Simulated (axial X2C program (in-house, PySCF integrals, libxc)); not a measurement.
**Run report: AcO⁺, relativistic diatomic calculation**

- system: AcO⁺. The reference is closed-shell AcO⁺; the roots are vertical excitation energies. The distance is the PBE0 minimum at charge 1.
- method: EOM-EE-CCSD, two-component X2C with atomic mean-field Coulomb and Gaunt terms, Ac dyall-cv3z, O dyall-av3z (cores contracted) (axial X2C program (in-house, PySCF integrals, libxc))

Results in brief:

- outcome: converged
- HF energy of the reference AcO⁺: −25800.08025 hartree
- MP2 energy of the reference AcO⁺: −25800.55490 hartree
- CCSD energy of the reference AcO⁺ (with the MP2 share of the virtual spinors left out of the coupled-cluster step): −25800.54949 hartree
- CCSD(T) energy of the reference AcO⁺: −25800.56308 hartree
- T1 diagnostic (spinor form; for a closed shell √2 times the usual value): 0.033
- hardware: 1 thread of Intel Xeon (Granite Rapids), 192 GiB of memory available, shared host
- wall time: 86 s
- peak memory: 1.1 GiB

Remarks:

Limits: some roots did not converge.

Input file:
```
{"zs": [89, 8], "q": 1, "bas": ["dyall-cv3z", "dyall-av3z"], "r0": 2.1, "eom": "ee", "thr": -2.0, "nmax": 88}
```

The line is the task of a batch: nuclear charges, charge, bases, a first guess of the distance and further settings. This report covers the levels named above. The log is that of the reference distance 1.898 Å.

Launched within a batch (the task file carries these settings):
```bash
python <driver script> task.json out
```

The program's output:
```
two-component X2C + atomic mean field  HF
basis functions 256  fitting functions 1224  grid points 5078
iter        total energy     max residual
   1     -25800.040591249     1.33e+00
   2     -25800.078723155     1.00e-02
   3     -25800.079240590     8.59e-02
   4     -25800.080234890     5.97e-03
   5     -25800.080248233     9.81e-04
   6     -25800.080250706     7.86e-04
   7     -25800.080251058     5.49e-05
   8     -25800.080251143     1.09e-04
   9     -25800.080251157     1.74e-05
  10     -25800.080251158     5.32e-06
  11     -25800.080251159     3.06e-06
  12     -25800.080251159     4.68e-07
converged
one-electron -35425.28029887  Coulomb 9912.15155667  exact exchange -458.35749796  xc functional 0.00000000  nuclear repulsion 198.51115605  atomic mean-field constant -27.10516704
correlated 16  virtual 336  natural virtual 88  E(MP2) -0.474649540  MP2 remainder -0.092478575
iter   CCSD correlation   residual
   1     -0.358821075   2.02e-01
   2     -0.372271949   1.26e-01
   3     -0.375992772   2.88e-02
   4     -0.376725080   1.36e-02
   5     -0.376747079   5.04e-03
   6     -0.376764070   2.51e-03
   7     -0.376758874   1.25e-03
   8     -0.376739914   7.58e-04
   9     -0.376764443   4.31e-04
  10     -0.376757573   1.99e-04
  11     -0.376760989   9.22e-05
  12     -0.376761115   4.61e-05
  13     -0.376760619   2.20e-05
  14     -0.376760578   1.18e-05
  15     -0.376760528   6.86e-06
  16     -0.376760488   3.07e-06
  17     -0.376760488   1.52e-06
(T) -0.0135871932193885  T1 0.0329  D1 0.0575  max T2 0.031
EOM-EE-CCSD roots
2*Omega      energy/Eh   energy/eV  one-particle weight
    0       0.11419830      3.1075      0.922
    0       0.11833545      3.2201      0.918
    0       0.14938002      4.0648      0.916
    0       0.14949123      4.0679      0.916
    0       0.18465135      5.0246      0.922  not converged
    2       0.11429507      3.1101      0.922
    2       0.14581615      3.9679      0.916
    2       0.15118490      4.1140      0.914
    2       0.15769816      4.2912      0.919
    4       0.14480014      3.9402      0.917
    4       0.15894801      4.3252      0.918
    4       0.16747029      4.5571      0.917
    6       0.16559824      4.5062      0.920
```

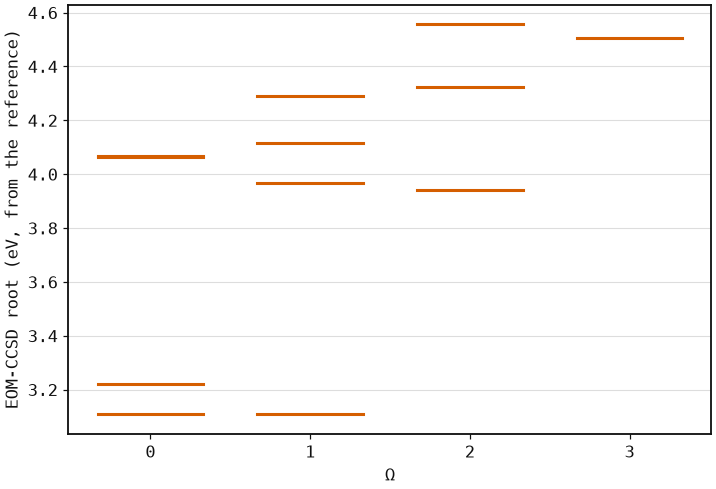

Fig. 1: EOM-CCSD roots by Ω at 1.90 Å. The lowest has Ω = 0 and lies at 3.107 eV, with one-particle weight 0.92.
